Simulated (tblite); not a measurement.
# CH$_{3}$Al (charge +1): geometry relaxation

CH$_{3}$Al, charge +1, multiplicity 2, computed with GFN2-xTB geometry optimisation, gas phase (tblite 0.8.0).

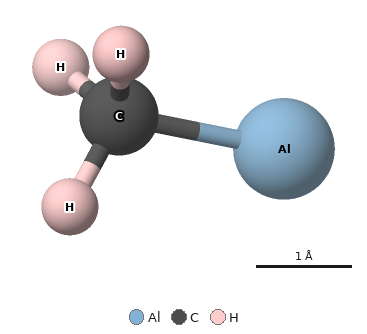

*The structure as given in the input (ball-and-stick view, seen at a tilt). Sticks mark near contacts.*

Bond lengths as drawn: Al–C 1.89 Å and C–H 1.09 to 1.13 Å.

### The input
```
{"job": {"kind": "relax", "xc": "GFN2-xTB", "basis": "xTB"}, "charge": 1, "multiplicity": 2}
Al     0.727500    -0.710100     0.011500
C      0.453800    -1.843200     1.495000
H      1.101500    -2.766900     1.423800
H     -0.593600    -2.148100     1.577800
H      0.741700    -1.339200     2.462800
```

The first line tells a small driver script what to run in tblite; the rest is the geometry in Å.

Hardware: 1 CPU thread, shared host.

Launched with:
```bash
OMP_NUM_THREADS=1 python <driver script> task.json out
```

### What the program printed
```
step      E/eV     max force
  0    -114.04194    2.089
  1    -114.10924    0.603
  2    -114.11834    0.255
  3    -114.12013    0.121
  4    -114.12121    0.103
  5    -114.12150    0.062
  6    -114.12171    0.047
  7    -114.12184    0.033
  8    -114.12189    0.017
  9    -114.12190    0.011
 10    -114.12191    0.011
 11    -114.12192    0.016
 12    -114.12194    0.019
 13    -114.12195    0.013
 14    -114.12196    0.005
```

### Trajectory as extended XYZ (Å, eV, eV/Å), 15 frames, from step=0 to step=14
```
5
Properties=species:S:1:pos:R:3:forces:R:3 step=0 energy=-114.04194
Al    0.7275   -0.7101    0.0115    0.2110   0.8410  -1.0880
C     0.4538   -1.8432    1.4950    0.6180  -1.0570   1.6930
H     1.1015   -2.7669    1.4238   -0.4840   0.5590  -0.0090
H    -0.5936   -2.1481    1.5778   -0.1470  -0.1030   0.0060
H     0.7417   -1.3392    2.4628   -0.1980  -0.2400  -0.6010
5
Properties=species:S:1:pos:R:3:forces:R:3 step=1 energy=-114.10924
Al    0.7306   -0.6981   -0.0041    0.0930   0.3680  -0.4690
C     0.4626   -1.8583    1.5192    0.0680  -0.3120   0.4720
H     1.0946   -2.7589    1.4237   -0.1250   0.0480   0.0170
H    -0.5957   -2.1496    1.5779   -0.0050  -0.0800   0.0280
H     0.7389   -1.3427    2.4542   -0.0300  -0.0240  -0.0480
5
Properties=species:S:1:pos:R:3:forces:R:3 step=2 energy=-114.11834
Al    0.7325   -0.6904   -0.0139    0.0440   0.1580  -0.1950
C     0.4642   -1.8649    1.5293   -0.0580  -0.0030   0.0140
H     1.0919   -2.7577    1.4240   -0.0010  -0.1200   0.0200
H    -0.5958   -2.1512    1.5784   -0.0040  -0.0790   0.0400
H     0.7382   -1.3432    2.4531    0.0200   0.0440   0.1210
5
Properties=species:S:1:pos:R:3:forces:R:3 step=3 energy=-114.12013
Al    0.7336   -0.6861   -0.0192    0.0250   0.0780  -0.0890
C     0.4635   -1.8663    1.5315   -0.0180   0.0630  -0.0680
H     1.0913   -2.7595    1.4244   -0.0070  -0.0970   0.0220
H    -0.5960   -2.1529    1.5792   -0.0120  -0.0730   0.0410
H     0.7384   -1.3426    2.4549    0.0130   0.0290   0.0950
5
Properties=species:S:1:pos:R:3:forces:R:3 step=4 energy=-114.12121
Al    0.7349   -0.6817   -0.0246    0.0100   0.0130  -0.0040
C     0.4631   -1.8659    1.5319    0.0180   0.0690  -0.0740
H     1.0905   -2.7625    1.4252   -0.0340  -0.0280   0.0230
H    -0.5964   -2.1557    1.5807    0.0120  -0.0490   0.0330
H     0.7387   -1.3417    2.4577   -0.0050  -0.0040   0.0230
5
Properties=species:S:1:pos:R:3:forces:R:3 step=5 energy=-114.12150
Al    0.7355   -0.6801   -0.0263    0.0060  -0.0010   0.0130
C     0.4634   -1.8648    1.5309    0.0160   0.0410  -0.0430
H     1.0897   -2.7638    1.4258   -0.0430   0.0060   0.0190
H    -0.5963   -2.1573    1.5816    0.0320  -0.0300   0.0240
H     0.7386   -1.3416    2.4589   -0.0110  -0.0160  -0.0130
5
Properties=species:S:1:pos:R:3:forces:R:3 step=6 energy=-114.12171
Al    0.7360   -0.6790   -0.0273    0.0050  -0.0020   0.0140
C     0.4638   -1.8633    1.5294    0.0060   0.0070  -0.0060
H     1.0882   -2.7645    1.4266   -0.0390   0.0240   0.0110
H    -0.5955   -2.1590    1.5828    0.0390  -0.0120   0.0140
H     0.7384   -1.3418    2.4594   -0.0120  -0.0170  -0.0330
5
Properties=species:S:1:pos:R:3:forces:R:3 step=7 energy=-114.12184
Al    0.7364   -0.6784   -0.0276    0.0060   0.0010   0.0080
C     0.4641   -1.8621    1.5283   -0.0040  -0.0130   0.0130
H     1.0865   -2.7645    1.4273   -0.0220   0.0210   0.0030
H    -0.5942   -2.1603    1.5838    0.0270  -0.0030   0.0070
H     0.7380   -1.3423    2.4591   -0.0070  -0.0070  -0.0310
5
Properties=species:S:1:pos:R:3:forces:R:3 step=8 energy=-114.12189
Al    0.7367   -0.6781   -0.0274    0.0060   0.0040   0.0040
C     0.4641   -1.8617    1.5279   -0.0060  -0.0120   0.0100
H     1.0854   -2.7642    1.4277   -0.0050   0.0070  -0.0020
H    -0.5931   -2.1609    1.5843    0.0070  -0.0020   0.0040
H     0.7377   -1.3426    2.4585   -0.0010   0.0040  -0.0170
5
Properties=species:S:1:pos:R:3:forces:R:3 step=9 energy=-114.12190
Al    0.7369   -0.6781   -0.0273    0.0050   0.0030   0.0040
C     0.4641   -1.8618    1.5279   -0.0050  -0.0060   0.0020
H     1.0852   -2.7640    1.4277    0.0010  -0.0010  -0.0030
H    -0.5928   -2.1611    1.5845   -0.0040  -0.0040   0.0040
H     0.7377   -1.3425    2.4580    0.0020   0.0080  -0.0080
5
Properties=species:S:1:pos:R:3:forces:R:3 step=10 energy=-114.12191
Al    0.7370   -0.6780   -0.0271    0.0050   0.0030   0.0050
C     0.4639   -1.8620    1.5280   -0.0030  -0.0010  -0.0040
H     1.0851   -2.7639    1.4277    0.0040  -0.0050  -0.0020
H    -0.5928   -2.1612    1.5846   -0.0080  -0.0060   0.0050
H     0.7377   -1.3424    2.4577    0.0030   0.0090  -0.0030
5
Properties=species:S:1:pos:R:3:forces:R:3 step=11 energy=-114.12192
Al    0.7375   -0.6777   -0.0267    0.0040   0.0010   0.0050
C     0.4636   -1.8624    1.5280    0.0000   0.0060  -0.0120
H     1.0850   -2.7639    1.4275    0.0070  -0.0090  -0.0010
H    -0.5929   -2.1617    1.5851   -0.0130  -0.0070   0.0050
H     0.7378   -1.3418    2.4569    0.0030   0.0090   0.0030
5
Properties=species:S:1:pos:R:3:forces:R:3 step=12 energy=-114.12194
Al    0.7383   -0.6772   -0.0260    0.0020   0.0000   0.0040
C     0.4631   -1.8628    1.5279    0.0020   0.0100  -0.0160
H     1.0848   -2.7640    1.4274    0.0070  -0.0100   0.0000
H    -0.5931   -2.1625    1.5859   -0.0140  -0.0060   0.0050
H     0.7379   -1.3409    2.4558    0.0030   0.0060   0.0070
5
Properties=species:S:1:pos:R:3:forces:R:3 step=13 energy=-114.12195
Al    0.7390   -0.6767   -0.0254    0.0000  -0.0010   0.0020
C     0.4626   -1.8631    1.5276    0.0020   0.0070  -0.0110
H     1.0847   -2.7643    1.4272    0.0050  -0.0060   0.0010
H    -0.5935   -2.1634    1.5867   -0.0090  -0.0020   0.0030
H     0.7381   -1.3399    2.4547    0.0010   0.0020   0.0050
5
Properties=species:S:1:pos:R:3:forces:R:3 step=14 energy=-114.12196
Al    0.7393   -0.6766   -0.0252    0.0000   0.0000   0.0000
C     0.4625   -1.8631    1.5273    0.0010   0.0020  -0.0040
H     1.0847   -2.7645    1.4272    0.0020  -0.0010   0.0010
H    -0.5937   -2.1638    1.5871   -0.0030   0.0000   0.0020
H     0.7381   -1.3396    2.4545    0.0000  -0.0010   0.0010
```

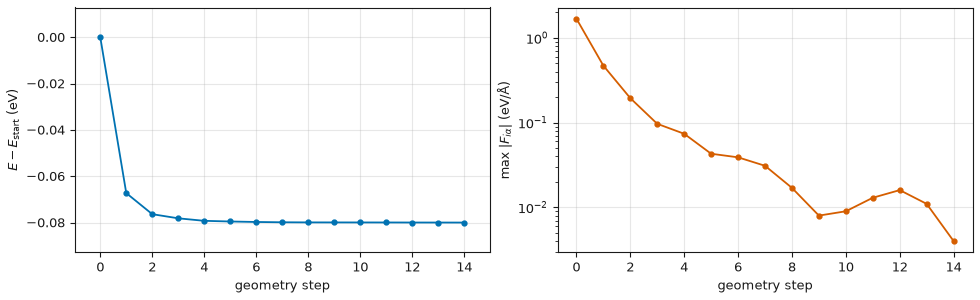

*Progress of the relaxation, step by step (steps are counted from 0).*

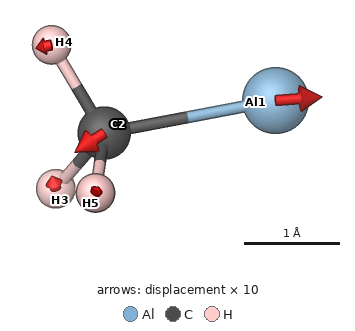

*The starting structure with the displacements as red arrows, magnified 10 times (ball-and-stick view, seen at a tilt). The two geometries are laid on each other by the best rigid fit.*

Over 14 geometry steps the energy falls by 0.080 eV. Largest force component: 1.7 eV/Å at the start, 0.004 eV/Å at the end. The largest move after the best rigid fit is that of Al1, 0.051 Å. Largest moves by element: Al 0.051 Å, C 0.039 Å, H 0.018 Å. Among the contacts that change: Al1–C2 1.887 → 1.973 Å, C2–H3 1.130 → 1.100 Å, C2–H4 1.094 → 1.100 Å. Among the angles that change: H3–C2–H5 105.8° → 109.0°. (Atoms are counted from 1 in the order of the input.)

### Key numbers

```json
{"quantity": "outcome", "value": "converged"}
{"quantity": "total energy", "value": "−114.1220 eV"}
{"quantity": "peak memory", "value": "0.42 GiB"}
```

A run of the GFN2-xTB geometry optimisation behind this (5 atoms in its input) took 0.1 s of wall time on one thread of Intel Xeon Platinum 8175M. The machine was shared, so the time is rough.
